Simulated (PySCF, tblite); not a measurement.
**C2H9B2NO: geometry, infrared bands and NMR shifts**

Wanted: the infrared bands and NMR shifts of C2H9B2NO (`BNCBOC`), by calculation.

Programs: tblite 0.8.0 and PySCF 2.14.0, with density-fitted response routines of our own. Each step states its level of theory. These are calculated values for one molecule in the gas phase, unless marked as measured. Atoms are numbered from 0 throughout.

### 1 Starting geometry

15 atoms, charge 0, multiplicity 1; geometry from: force field or distance geometry start.

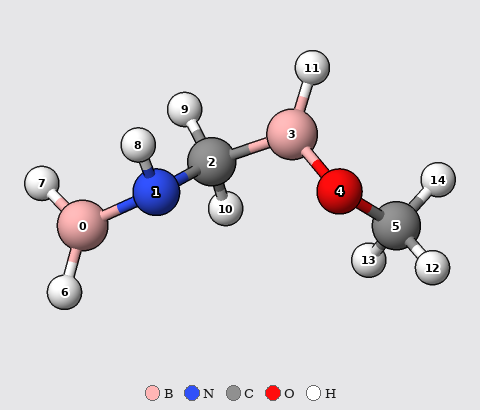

The starting geometry (boron pink, nitrogen blue, carbon grey, oxygen red, hydrogen white), atoms numbered.

### 2 Optimising the geometry with GFN2-xTB

What the job is given:

```
{"job": {"kind": "relax", "xc": "GFN2-xTB", "basis": "xTB"}, "charge": 0, "multiplicity": 1}
B     -2.554100    -0.934800    -0.499100
N     -1.475300    -0.589400     0.506100
C     -0.650300     0.517700     0.024600
B      0.559300     0.791400     1.004000
O      1.527700    -0.289200     1.308100
C      2.605900    -0.166600     0.405900
H     -2.615800    -2.012200    -0.968800
H     -3.362400    -0.117000    -0.797400
H     -1.956000    -0.289700     1.389000
H     -1.271700     1.450500    -0.045100
H     -0.236000     0.282200    -0.980800
H      0.654800     1.823700     1.561500
H      3.338200    -0.966100     0.646600
H      2.293900    -0.308300    -0.652000
H      3.137400     0.815700     0.535600
```

Run with:

```
$ OMP_NUM_THREADS=1 python probes_run.py task.json out
```

This one command runs all jobs of the session in turn.

Standard output:

```text
step      E/eV     max force
  0    -497.70419    2.549
  1    -497.92371    1.508
  2    -498.00224    1.007
  3    -498.02622    0.573
  4    -498.05450    0.308
  5    -498.06475    0.293
  6    -498.09104    0.388
  7    -498.10796    0.408
  8    -498.14185    0.456
  9    -498.18410    0.693
 10    -498.25196    0.970
 11    -498.35394    1.506
 12    -498.53987    1.851
 13    -498.72681    2.291
 14    -498.37088    6.224
 15    -498.78486    3.402
 16    -498.95040    1.487
 17    -499.10412    0.559
 18    -499.14922    0.676
 19    -499.24095    0.896
 20    -499.32696    0.777
 21    -499.40346    1.050
 22    -499.46887    0.823
 23    -499.55735    0.878
 24    -499.63438    0.891
 25    -499.73263    1.015
 26    -499.80513    0.820
 27    -499.86346    0.585
 28    -499.90945    0.544
 29    -499.94733    0.756
 30    -499.97274    0.636
 31    -500.00389    0.532
 32    -500.03183    0.415
 33    -500.05188    0.435
 34    -500.06311    0.322
 35    -500.07540    0.297
 36    -500.08830    0.420
 37    -500.10224    0.488
 38    -500.11353    0.303
 39    -500.12412    0.237
 40    -500.13609    0.350
 41    -500.14792    0.490
 42    -500.15545    0.375
 43    -500.15888    0.154
 44    -500.16065    0.092
 45    -500.16198    0.113
 46    -500.16285    0.100
 47    -500.16331    0.067
 48    -500.16364    0.067
 49    -500.16404    0.094
 50    -500.16465    0.111
 51    -500.16520    0.080
 52    -500.16583    0.062
 53    -500.16656    0.078
 54    -500.16742    0.110
 55    -500.16835    0.110
 56    -500.16933    0.086
 57    -500.17036    0.093
 58    -500.17129    0.086
 59    -500.17203    0.068
 60    -500.17267    0.074
 61    -500.17346    0.075
 62    -500.17471    0.142
 63    -500.17669    0.201
 64    -500.17946    0.223
 65    -500.18318    0.183
 66    -500.18864    0.251
 67    -500.19645    0.277
 68    -500.20510    0.319
 69    -500.20867    0.422
 70    -500.20099    0.547
 71    -500.21668    0.093
 72    -500.21832    0.136
 73    -500.22048    0.183
 74    -500.22204    0.112
 75    -500.22426    0.073
 76    -500.22577    0.073
 77    -500.22691    0.074
 78    -500.22776    0.067
 79    -500.22876    0.054
 80    -500.22918    0.059
 81    -500.22961    0.041
 82    -500.22992    0.060
 83    -500.23012    0.029
 84    -500.23024    0.024
 85    -500.23038    0.026
 86    -500.23047    0.022
 87    -500.23058    0.026
 88    -500.23070    0.029
 89    -500.23085    0.034
 90    -500.23104    0.052
 91    -500.23120    0.047
 92    -500.23134    0.035
 93    -500.23150    0.034
 94    -500.23173    0.046
 95    -500.23204    0.070
 96    -500.23235    0.066
 97    -500.23258    0.043
 98    -500.23272    0.027
 99    -500.23286    0.027
100    -500.23301    0.040
101    -500.23314    0.037
102    -500.23325    0.026
103    -500.23335    0.028
104    -500.23350    0.040
105    -500.23373    0.056
106    -500.23397    0.051
107    -500.23414    0.029
108    -500.23421    0.019
109    -500.23425    0.020
110    -500.23428    0.022
111    -500.23433    0.022
112    -500.23437    0.014
113    -500.23439    0.012
114    -500.23442    0.012
115    -500.23446    0.014
116    -500.23454    0.021
117    -500.23467    0.030
118    -500.23487    0.038
119    -500.23517    0.048
120    -500.23571    0.070
121    -500.23672    0.121
122    -500.23814    0.150
123    -500.24046    0.145
124    -500.22680    0.675
125    -500.24009    0.300
126    -500.23884    0.376
127    -500.23719    0.344
128    -500.24398    0.271
129    -500.24638    0.115
130    -500.24719    0.067
131    -500.24797    0.096
132    -500.24937    0.187
133    -500.25074    0.151
134    -500.25266    0.100
135    -500.25425    0.076
136    -500.25365    0.214
137    -500.25588    0.134
138    -500.25676    0.091
139    -500.25795    0.103
140    -500.25928    0.186
141    -500.26131    0.134
142    -500.26454    0.119
143    -500.26741    0.184
144    -500.27104    0.188
145    -500.27245    0.179
146    -500.27560    0.295
147    -500.27787    0.294
148    -500.28112    0.071
149    -500.28309    0.132
150    -500.28535    0.124
151    -500.29035    0.187
152    -500.28998    0.264
153    -500.29325    0.215
154    -500.29433    0.223
155    -500.29656    0.075
156    -500.29804    0.118
157    -500.30039    0.138
158    -500.30584    0.204
159    -500.30809    0.194
160    -500.30309    0.370
161    -500.30846    0.267
162    -500.30866    0.196
163    -500.31088    0.051
164    -500.31140    0.090
165    -500.31212    0.137
166    -500.31281    0.089
167    -500.31328    0.062
168    -500.31363    0.046
169    -500.31407    0.074
170    -500.31464    0.094
171    -500.31523    0.104
172    -500.31607    0.103
173    -500.31679    0.141
174    -500.31775    0.062
175    -500.31816    0.051
176    -500.31847    0.036
177    -500.31878    0.042
178    -500.31893    0.043
179    -500.31904    0.047
180    -500.31912    0.033
181    -500.31922    0.022
182    -500.31932    0.026
183    -500.31942    0.028
184    -500.31951    0.037
185    -500.31961    0.036
186    -500.31972    0.039
187    -500.31984    0.030
188    -500.31996    0.049
189    -500.32009    0.033
190    -500.32031    0.028
191    -500.32053    0.033
192    -500.32088    0.042
193    -500.32131    0.057
194    -500.32178    0.056
195    -500.32228    0.049
196    -500.32275    0.055
197    -500.32320    0.055
198    -500.32371    0.057
199    -500.32418    0.077
200    -500.32338    0.173
201    -500.32493    0.034
202    -500.32518    0.034
203    -500.32552    0.044
204    -500.32563    0.031
205    -500.32584    0.020
206    -500.32598    0.016
207    -500.32603    0.016
208    -500.32606    0.013
209    -500.32608    0.008
```

Step by step: (not every step is listed)

| step | energy from step 0 (eV) | largest force (eV/Å) |
| --- | --- | --- |
| 0 | 0.0000 | 2.5488 |
| 1 | -0.2195 | 1.5084 |
| 2 | -0.2980 | 1.0073 |
| 3 | -0.3220 | 0.5731 |
| 4 | -0.3503 | 0.3075 |
| 5 | -0.3606 | 0.2926 |
| 6 | -0.3869 | 0.3875 |
| 7 | -0.4038 | 0.4078 |
| 8 | -0.4377 | 0.4559 |
| 27 | -2.1593 | 0.5853 |
| 46 | -2.4587 | 0.0996 |
| 65 | -2.4790 | 0.1830 |
| 84 | -2.5260 | 0.0244 |
| 103 | -2.5292 | 0.0279 |
| 122 | -2.5340 | 0.1498 |
| 141 | -2.5571 | 0.1339 |
| 160 | -2.5989 | 0.3697 |
| 179 | -2.6148 | 0.0473 |
| 198 | -2.6195 | 0.0569 |
| 204 | -2.6214 | 0.0313 |
| 205 | -2.6217 | 0.0195 |
| 206 | -2.6218 | 0.0157 |
| 207 | -2.6218 | 0.0155 |
| 208 | -2.6219 | 0.0128 |
| 209 | -2.6219 | 0.0083 |

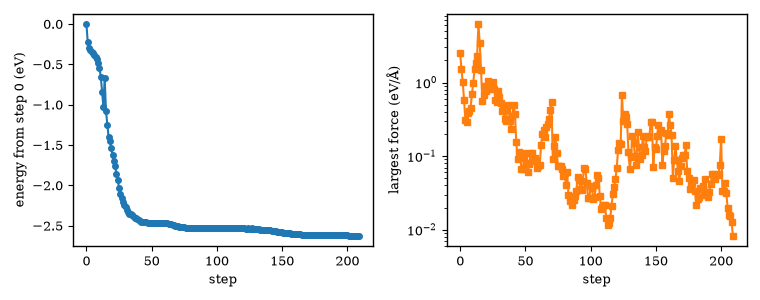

Energy and force, step by step.

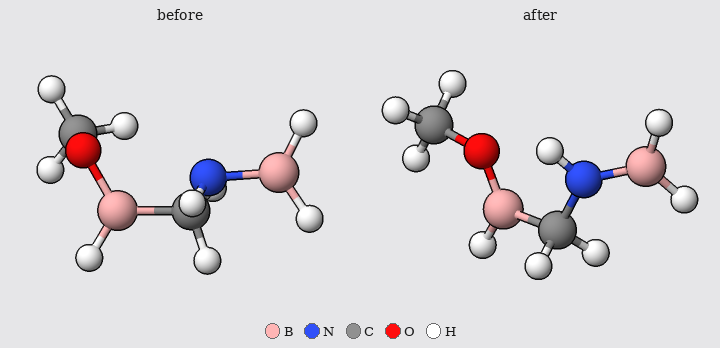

The geometry before (left) and after (right).

Close pairs (by a distance rule), those that changed most:

| bond | before (Å) | after (Å) | change (Å) |
| --- | --- | --- | --- |
| B3–O4 | 1.483 | 1.326 | -0.157 |
| B0–N1 | 1.514 | 1.372 | -0.142 |
| N1–H8 | 1.049 | 1.010 | -0.039 |
| C5–H14 | 1.124 | 1.094 | -0.031 |
| C2–H9 | 1.123 | 1.102 | -0.021 |
| C2–H10 | 1.113 | 1.093 | -0.020 |
| C5–H13 | 1.112 | 1.092 | -0.020 |
| C5–H12 | 1.111 | 1.093 | -0.018 |

The next job starts from the end point, and lists it.

### 3 Vibrational analysis with GFN2-xTB

What the job is given:

```
{"job": {"kind": "ir", "xc": "GFN2-xTB", "basis": "xTB"}, "charge": 0, "multiplicity": 1}
B     -2.507737    -0.980927    -0.579393
N     -1.540151    -0.469312     0.248716
C     -0.985785     0.874496     0.248196
B      0.606841     0.932401     0.328672
O      1.247748    -0.201656     0.575198
C      2.640678    -0.336314     0.691505
H     -2.826304    -2.103160    -0.454001
H     -3.001426    -0.285845    -1.386114
H     -1.078713    -1.051949     0.932166
H     -1.396726     1.435943     1.102813
H     -1.351002     1.390426    -0.643102
H      1.175974     1.962634     0.199806
H      2.873103    -0.727711     1.684742
H      2.985837    -1.050200    -0.059758
H      3.153248     0.619162     0.549055
```

Standard output:

```text
mode    cm-1     km/mol
  1      52.8      3.90
  2      92.8      0.37
  3     125.7      1.85
  4     146.5      1.24
  5     190.3      3.28
  6     311.4      4.87
  7     351.5      2.03
  8     423.7     14.27
  9     585.8      5.89
 10     660.8      6.07
 11     758.3     71.35
 12     812.7      4.06
 13     859.8     50.85
 14     868.8    157.90
 15     910.1     25.05
 16     991.6     44.65
 17    1059.0     12.54
 18    1100.4     11.03
 19    1131.7      1.99
 20    1156.5     40.44
 21    1160.9     20.07
 22    1181.7     39.70
 23    1262.4      8.35
 24    1326.0    119.67
 25    1343.9    218.06
 26    1416.2     38.20
 27    1461.9      2.10
 28    1469.7      3.76
 29    1472.7     11.27
 30    1491.5    121.09
 31    2506.4    200.75
 32    2593.0    170.48
 33    2614.7    226.77
 34    2846.0     70.88
 35    2952.2     40.19
 36    2967.7     22.91
 37    2973.7     30.78
 38    2978.9     29.84
 39    3437.2      4.17
```

Which atoms move in the most intense modes:

| cm⁻¹ | km/mol | atoms |
| --- | --- | --- |
| 758 | 71.3 | H8 64 %, H6 16 % |
| 869 | 157.9 | B3 25 %, H11 25 %, C2 14 %, H9 11 % |
| 1326 | 119.7 | H8 43 %, B0 14 %, H10 12 % |
| 1344 | 218.1 | B3 36 %, O4 25 % |
| 1492 | 121.1 | N1 48 %, B0 30 %, H8 11 % |
| 2506 | 200.8 | H11 93 % |
| 2593 | 170.5 | H7 56 %, H6 40 % |
| 2615 | 226.8 | H6 52 %, H7 36 %, B0 11 % |

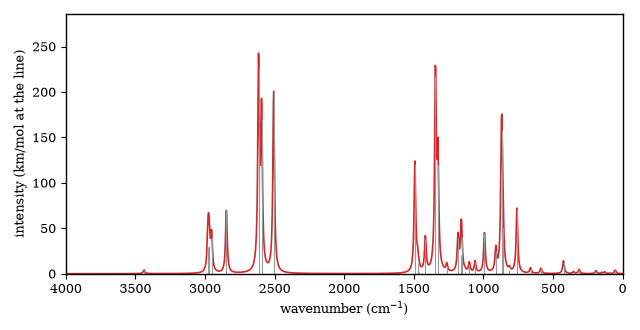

The infrared spectrum from these modes, unscaled. Lines are broadened to a width of 14 cm⁻¹ (Lorentzian).

### 4 Shielding tensors: PBE0/pcSseg-1

Settings changed since step 3:

```diff
@@ -1,2 +1,2 @@
-{"job": {"kind": "ir", "xc": "GFN2-xTB", "basis": "xTB"}, "charge": 0, "multiplicity": 1}
+{"job": {"kind": "nmr", "xc": "PBE0", "basis": "pcSseg-1"}, "charge": 0, "multiplicity": 1}
 B     -2.507737    -0.980927    -0.579393
```

With the program's defaults for keys left out, this is: GIAO PBE0/pcSseg-1 NMR shielding, non-relativistic, gas phase.

Standard output:

```text
coarse grid: 12072 points
cycle   1  E = -260.9061903910  dE =  5.422e-01  |g| = 5.766e-01  |ddm| = 3.123e+00
cycle   2  E = -260.8353271193  dE =  7.086e-02  |g| = 8.637e-01  |ddm| = 1.128e+00
cycle   3  E = -260.9726757240  dE = -1.373e-01  |g| = 1.051e-01  |ddm| = 7.336e-01
cycle   4  E = -260.9749961823  dE = -2.320e-03  |g| = 2.145e-02  |ddm| = 9.296e-02
cycle   5  E = -260.9751064070  dE = -1.102e-04  |g| = 7.372e-03  |ddm| = 2.368e-02
cycle   6  E = -260.9751176252  dE = -1.122e-05  |g| = 2.955e-03  |ddm| = 7.042e-03
cycle   7  E = -260.9751195209  dE = -1.896e-06  |g| = 5.637e-04  |ddm| = 1.965e-03
final grid: 115384 points
cycle   8  E = -261.0161314658  dE = -3.867e-05  |g| = 1.012e-02  |ddm| = 2.283e-02
cycle   9  E = -261.0161134726  dE =  1.799e-05  |g| = 1.441e-02  |ddm| = 1.513e-02
cycle  10  E = -261.0161524090  dE = -3.894e-05  |g| = 1.621e-03  |ddm| = 9.021e-03
cycle  11  E = -261.0161530028  dE = -5.938e-07  |g| = 1.862e-04  |ddm| = 1.429e-03
cycle  12  E = -261.0161530096  dE = -6.835e-09  |g| = 6.862e-05  |ddm| = 1.752e-04
cycle  13  E = -261.0161530107  dE = -1.089e-09  |g| = 2.635e-05  |ddm| = 6.176e-05
cycle  14  E = -261.0161530108  dE = -1.285e-10  |g| = 8.323e-06  |ddm| = 2.147e-05
converged SCF energy = -261.0161530108

GIAO shielding tensors (ppm)
atom      isotropic    diamagn.    paramagn.     s11        s22        s33       span
  0 B       65.881     196.761    -130.879     30.009     50.239    117.396     87.387
  1 N      127.144     322.235    -195.091     -3.482    163.048    221.866    225.348
  2 C      136.836     251.056    -114.220    112.793    124.958    172.757     59.964
  3 B       53.397     194.799    -141.401     17.705     49.218     93.269     75.564
  4 O      153.049     399.094    -246.045    -56.878    149.144    366.881    423.759
  5 C      123.449     240.993    -117.544     88.978     98.565    182.804     93.826
  6 H       27.239      30.585      -3.346     25.254     27.103     29.359      4.105
  7 H       27.160      31.324      -4.165     24.749     27.388     29.342      4.593
  8 H       26.535      34.111      -7.576     20.854     27.672     31.079     10.225
  9 H       28.410      29.793      -1.383     24.181     27.288     33.762      9.581
 10 H       28.332      32.084      -3.752     25.223     28.203     31.571      6.348
 11 H       26.422      31.203      -4.781     25.422     26.276     27.566      2.144
 12 H       27.297      27.107       0.190     23.714     25.341     32.836      9.123
 13 H       27.251      27.880      -0.629     23.658     25.352     32.745      9.088
 14 H       27.499      27.352       0.147     24.914     25.783     31.802      6.888
```

Run time: 36 s. Hardware: 1 thread of Arm Neoverse N1, shared host; peak memory 0.7 GiB.

The references, computed at this level on geometries of the same kind, shield at (ppm): 1H TMS 31.72, 13C TMS 186.9, 15N NH3 267.7, 17O H2O 336.1, 11B BF3·OEt2 100.1. Their shielding less the atom's gives the shift. The references are single molecules in the gas phase, so shifts against H2O, NH3, PH3, H3PO4 or CFCl3 are not on the usual liquid scales and can be off by tens of ppm. Atoms listed in one row are averaged.

| atoms | environment | σ (ppm) | δ (ppm) | δ scaled to CDCl3 |
| --- | --- | --- | --- | --- |
| C5 | methyl carbon bonded to O | 123.4 | 63.5 | 60.0 |
| C2 | sp3 CH2 bonded to B and N | 136.8 | 50.1 | 47.0 |
| H11 | hydrogen on a boron bonded to C, O | 26.42 | 5.30 | – |
| H8 | hydrogen on a nitrogen bonded to C, B | 26.54 | 5.18 | – |
| H6, H7 | hydrogen on a boron bonded to N | 27.20 | 4.52 | – |
| H12, H13, H14 | hydrogen on a methyl carbon bonded to O | 27.35 | 4.37 | 4.22 |
| H9, H10 | hydrogen on an sp3 CH2 bonded to B and N | 28.37 | 3.35 | 3.26 |
| B3 | boron bonded to C, O, H | 53.4 | 46.7 | – |
| B0 | boron bonded to N, 2 H | 65.9 | 34.2 | – |
| N1 | nitrogen bonded to C, B, H | 127.1 | 140.6 | – |
| O4 | oxygen bonded to C, B | 153.0 | 183.0 | – |

The scaled column applies a straight-line fit of computed shieldings to shifts measured in CDCl3 (root-mean-square error 0.16 ppm for H, 1.9 ppm for C).

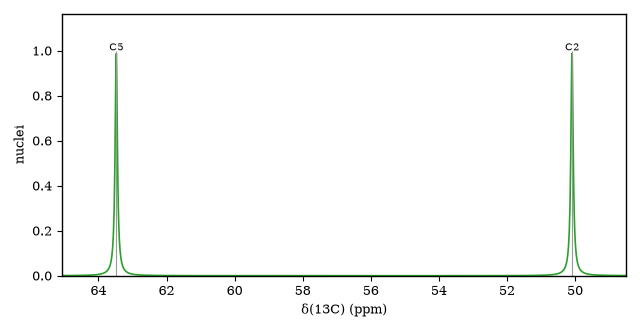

13C lines at the computed shifts, without couplings. Lines are broadened to a width of 0.08 ppm (Lorentzian).

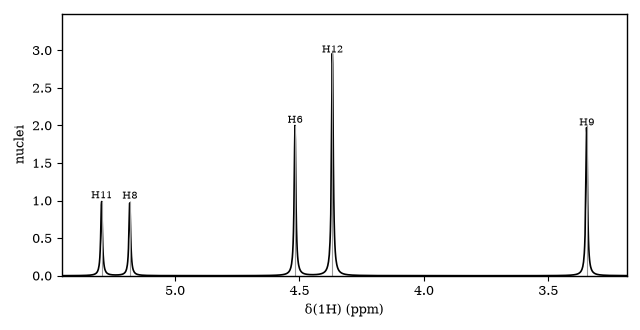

1H lines at the computed shifts, without couplings. Lines are broadened to a width of 0.01 ppm (Lorentzian).

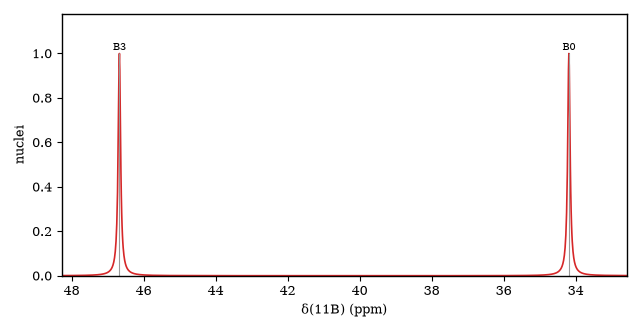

11B lines at the computed shifts, without couplings. Lines are broadened to a width of 0.08 ppm (Lorentzian).

Charges from the same density, by scheme (e):

| atoms | Mulliken | IAO | Hirshfeld | ESP fit |
| --- | --- | --- | --- | --- |
| B0 | 0.12 | -0.06 | 0.07 | 0.04 |
| N1 | -0.49 | -0.34 | -0.16 | -0.20 |
| C2 | -0.22 | -0.30 | -0.09 | -0.31 |
| B3 | 0.40 | 0.26 | 0.19 | 0.53 |
| O4 | -0.47 | -0.35 | -0.14 | -0.29 |
| C5 | -0.02 | -0.20 | -0.02 | -0.24 |

IAO charges:

B0 -0.06; N1 -0.34; C2 -0.30; B3 0.26; O4 -0.35; C5 -0.20; H6 -0.01; H7 -0.01; H8 0.26; H9 0.15; H10 0.16; H11 -0.02; H12 0.15; H13 0.16; H14 0.14

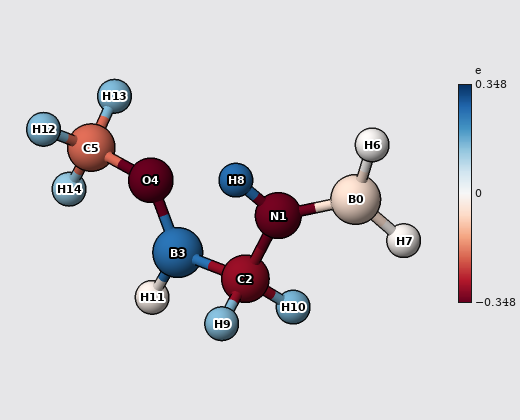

IAO charges, as colours on the atoms.

Mayer bond orders: B0–N1 1.43, N1–C2 0.93, C2–B3 0.98, B3–O4 1.29, O4–C5 0.88.

Orbitals, density, ELF and potential are computed afterwards from the orbital file.

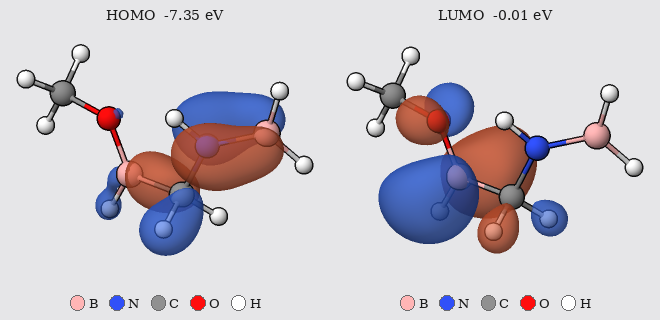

PBE0/pcSseg-1 orbitals near the gap, drawn at the value that encloses 70 % of each; the two colours are the two signs.

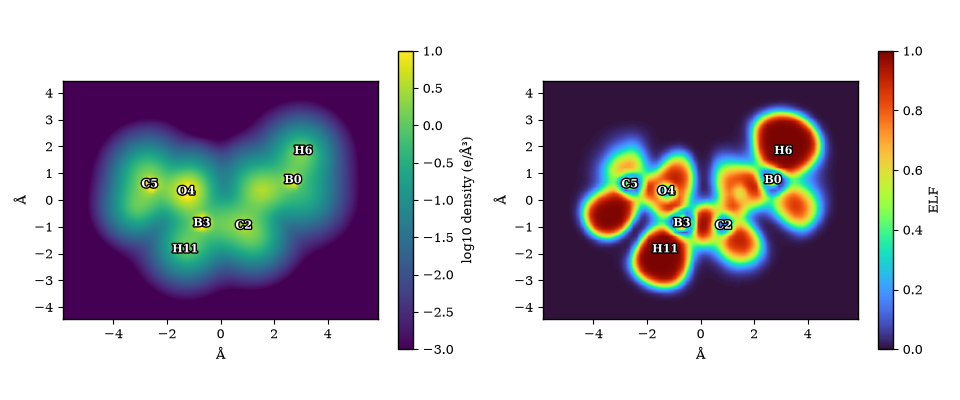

Density (left) and ELF (right) in a plane through or near 7 of the atoms.

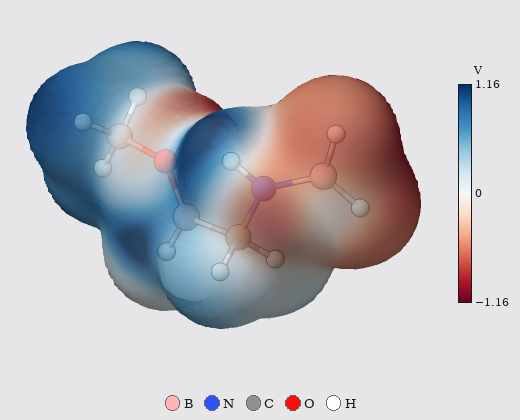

The potential that a unit positive charge feels on the 0.002 e/bohr³ surface, from -0.88 V near O4 to 1.16 V near H8.

### 5 Results

| quantity | value |
| --- | --- |
| strongest single infrared mode (GFN2-xTB) | 2615 cm⁻¹, 227 km/mol |
| zero-point energy (GFN2-xTB) | 74.4 kcal/mol |
| 13C shifts against TMS (PBE0/pcSseg-1) | 63.5, 50.1 ppm |
| 1H shifts against TMS (PBE0/pcSseg-1, means over atoms taken as alike) | 5.30, 5.18, 4.52, 4.37, 3.35 ppm |
| 11B shifts against BF3·OEt2 (PBE0/pcSseg-1) | 46.7, 34.2 ppm |
| 15N shifts against NH3 (PBE0/pcSseg-1) | 140.6 ppm |
| 17O shifts against H2O (PBE0/pcSseg-1) | 183.0 ppm |
| surface potential, least and greatest | -0.88 V and 1.16 V |

**Reading.** Over 209 steps the energy fell by 2.622 eV; of the close pairs, B3–O4 changed most, 1.483 to 1.326 Å. All 39 modes are real, so the xTB geometry is a minimum. The strongest single mode, at 2615 cm⁻¹, moves mainly H6 and H7. GFN2-xTB is a fitted tight-binding method: band positions and strengths are rough. Its intensities can rank the bands wrongly. At PBE0/pcSseg-1: The largest span, 424 ppm, is at O4, where the paramagnetic term is -246 ppm.
